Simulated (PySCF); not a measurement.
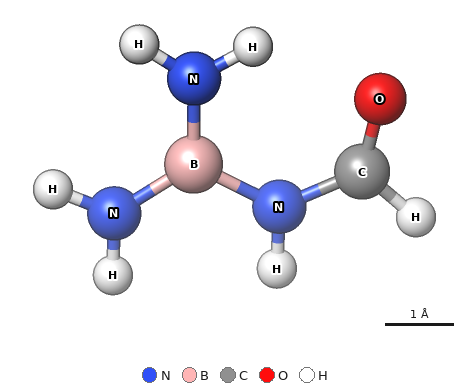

The input geometry (ball-and-stick view, seen at a tilt). Bond lengths as drawn: B–N 1.39 to 1.47 Å, C–H 1.11 Å, C–N 1.35 Å, C–O 1.21 Å and H–N 1.00 to 1.01 Å.

Geometry relaxation, with input and output: CH$_{6}$BN$_{3}$O

- system: CH$_{6}$BN$_{3}$O
- method: PBE0-D3(BJ)/def2-SVP geometry optimisation, gas phase (PySCF 2.14.0)

### Input file
```
{"job": {"xc": "PBE0", "basis": "def2-SVP", "d3": "d3bj", "grid": 1, "kind": "geom"}, "charge": 0, "multiplicity": 1}
N     -1.350800    -1.154940    -0.663140
B     -0.529780    -0.154870    -0.108190
N     -1.029730     1.004000     0.479510
N      0.925870    -0.363710    -0.163440
C      1.876970     0.459820     0.314220
O      1.698630     1.514820     0.877300
H     -1.004520    -1.994810    -1.086990
H     -2.350810    -1.088790    -0.675500
H     -2.002500     1.230590     0.566320
H     -0.394620     1.681650     0.865980
H      1.259420    -1.208500    -0.600890
H      2.904260     0.073380     0.142750
```

The first line tells a small driver script what to run in PySCF; the rest is the geometry in Å.

Machine: 1 CPU thread, shared host.

### Log
```
step   0  E = -305.62184146  max force = 0.010368
step   1  E = -305.62238957  max force = 0.005770
step   2  E = -305.62184300  max force = 0.012104
step   3  E = -305.62254232  max force = 0.003448
step   4  E = -305.62263183  max force = 0.001706
step   5  E = -305.62259488  max force = 0.002684
step   6  E = -305.62263893  max force = 0.001451
step   7  E = -305.62265092  max force = 0.000302
optimisation converged
```

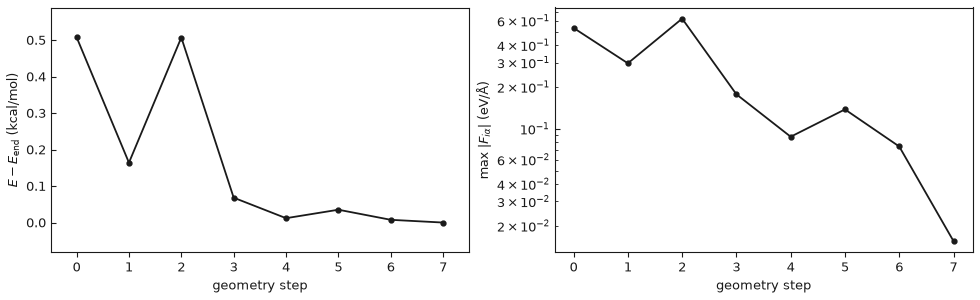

Progress of the relaxation, step by step (steps are counted from 0).

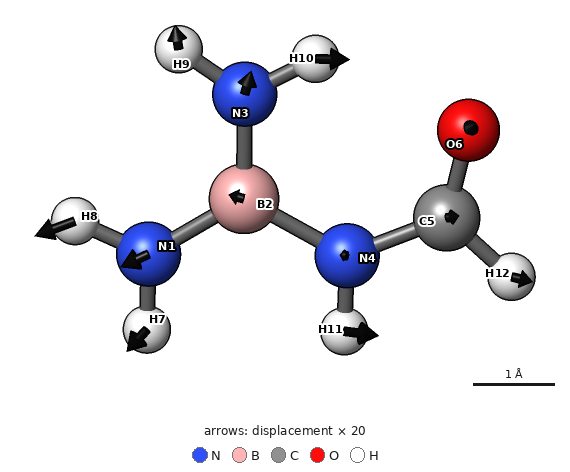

The starting structure with the displacements as black arrows, magnified 20 times (ball-and-stick view, seen at a tilt). The two geometries are laid on each other by the best rigid fit. The energy falls by 0.51 kcal/mol in 7 geometry steps. Largest force component: 0.53 eV/Å at the start, 0.016 eV/Å at the end. The atom that moves furthest after the best rigid fit is H8 (0.027 Å). Largest moves by element: H 0.027 Å, N 0.020 Å, O 0.010 Å, B 0.010 Å, C 0.009 Å. Among the contacts that change: N4–C5 1.346 → 1.359 Å, B2–N3 1.392 → 1.405 Å, N1–B2 1.408 → 1.420 Å, N3–H10 1.006 → 1.014 Å. (Atoms are counted from 1 in the order of the input.)

### Results in brief

```csv
quantity,value
outcome,converged
total energy,−305.622651 hartree
dipole moment,3.88 D
point group,Cs
wall time,29 s
peak memory,0.46 GiB
```
